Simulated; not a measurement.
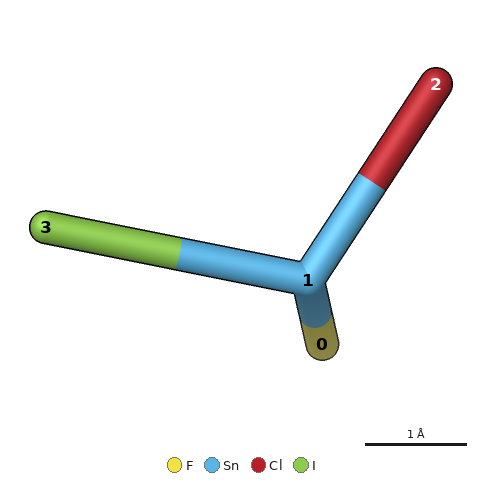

The picture shows the input geometry. Atoms are numbered from 0, in the order of the input.

The calculation was set up as follows.

```yaml
crystal:
  periodic: [false, false, false]
  atoms:
    - {symbol: F, position_ang: [-1.114120, -0.698231, 1.333392]}
    - {symbol: Sn, position_ang: [0.134360, 0.447636, 0.430445]}
    - {symbol: Cl, position_ang: [2.007107, -0.916397, 0.160031]}
    - {symbol: I, position_ang: [-0.971848, 1.106692, -1.944168]}
basis:
  gaussian: {orbitals: def2-SVP}
magnetization: {spin_polarized: false, initial_magnetization: 1}
hamiltonian: {xc: {name: revPBE}}
md: {timestep: 1 fs, n_steps: 20, ensemble: nve, temperature: 300, initial_velocities: maxwell_boltzmann, seed: 865}
```

Command:

```sh
dft run in.yaml --threads 4 --pin off --events-out ev --progress --plain --max-ram 10444MiB
```

Result (its end):

```
mean field -29167.40676745 eV, -1071.8824283255 hartree, gradient 7.9e-5 eV, S^2 0.750000; 7 other end points of the search recorded, 0 dependent functions left out
the calculation of the forces begins
reference -29167.40680823 eV, -1071.8824298242 hartree; 37, 36 occupied and 47, 48 virtual orbitals, 950 factors
md step    20: t =    20.00 fs  T =   287.8 K  F+E_penalty+E_count = -29167.40676745 eV  E_kin = 0.074407 eV  conserved = -29167.33236084 eV  (136 SCF iters)
Total energy: -29167.40680823 eV, -1071.8824298242 hartree
Atom 0 at    -1.167222    -0.772517     1.401223 Å, force     0.623344     0.724520    -0.506401 eV/Å
Atom 1 at     0.117347     0.476416     0.416433 Å, force     0.164742    -1.350421     1.218195 eV/Å
Atom 2 at     2.097221    -0.985432     0.166174 Å, force    -0.439310     0.409035     0.039075 eV/Å
Atom 3 at    -0.973156     1.110176    -1.942932 Å, force    -0.348776     0.216866    -0.750870 eV/Å
Dipole moment:     0.007078     0.575789    -0.111041 e Å
```

The calculation finished and met its thresholds.

Cost: the calculation behind this (4 atoms in its input) took 8 s of wall time on 4 threads of AMD EPYC 9R45. The host was shared, and the program was a development build.
